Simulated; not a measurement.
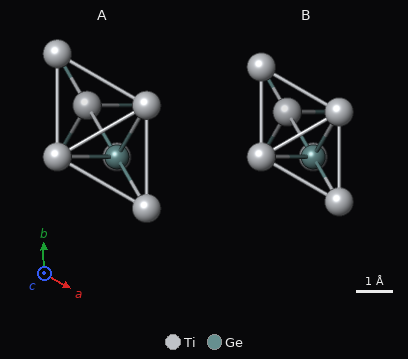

Two geometries of crystalline TiGe (a generated structure, set up in R-3m) (coarse preliminary run), drawn at one scale. One is the start of a relaxation, the other its converged end. The picture is a ball-and-stick view of the conventional cell (3 times the calculation's cell), seen along the c axis. Lengths and directions refer to the drawn axes.

Level of theory: DFT PBEsol, scalar-relativistic, plane waves, PAW. Settings: plane-wave cutoff 420 eV; k-point mesh 12 × 12 × 12; occupations gaussian; smearing width 0.1 eV; no spin polarisation; cell and atoms relaxed; force threshold 0.05 eV/Å; at most 80 steps.

**Which geometry has the lower energy?**

Structure A is the relaxed one. No atom moves by more than 0.005 Å relative to the cell. The volume changes by +35.8 %, with a = b 2.543 → 2.918 Å (+14.8 %), c 12.457 → 12.844 Å (+3.1 %). Near-neighbour distances that change, for instance: Ge–Ge 2.543 → 2.918 Å, Ti–Ti 2.543 → 2.918 Å, Ge–Ti 2.543 → 2.724 Å. The space group stays R-3m (No. 166). Over 7 accepted moves (9 points after the start) the energy falls by 1.546 eV per cell of the calculation. All forces vanish by symmetry, so only the cell relaxes. The pressure goes from 72.33 to 0.01 GPa. The SCF was repeated twice at an unchanged geometry on a basis and grid sized afresh for the cell, which shifted the energy by 33.6 meV per cell of the calculation at most. Cost: 11 s on 2 threads of AMD EPYC 9R45 96-Core Processor (Zen 5), with other jobs on the host, peak memory 0.44 GiB.
